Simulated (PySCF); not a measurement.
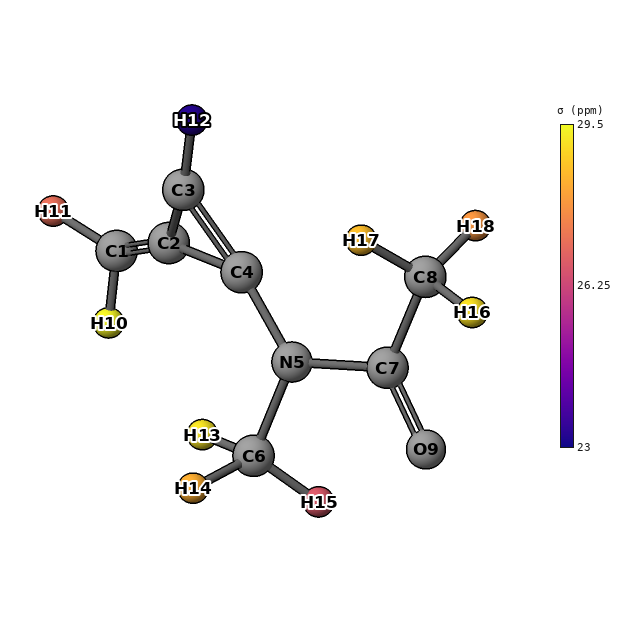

Atoms are coloured by their isotropic NMR shieldings (H only, the others grey). Geometry: a frame of a GFN2-xTB molecular-dynamics simulation, not a minimum. Level of theory: GIAO PBE0/pcSseg-1 NMR shielding, non-relativistic, gas phase (PySCF 2.14.0).

List the isotropic NMR shieldings of the H atoms.

```json
{"atom": "H10", "σ (ppm)": "29.39"}
{"atom": "H11", "σ (ppm)": "27.13"}
{"atom": "H12", "σ (ppm)": "23.25"}
{"atom": "H13", "σ (ppm)": "29.18"}
{"atom": "H14", "σ (ppm)": "28.32"}
{"atom": "H15", "σ (ppm)": "26.68"}
{"atom": "H16", "σ (ppm)": "29.11"}
{"atom": "H17", "σ (ppm)": "28.57"}
{"atom": "H18", "σ (ppm)": "27.89"}
```

Timing: the PBE0/pcSseg-1 NMR shielding run behind this (18 atoms in its input) took 1.7 min (wall time) on one thread (processor not recorded).
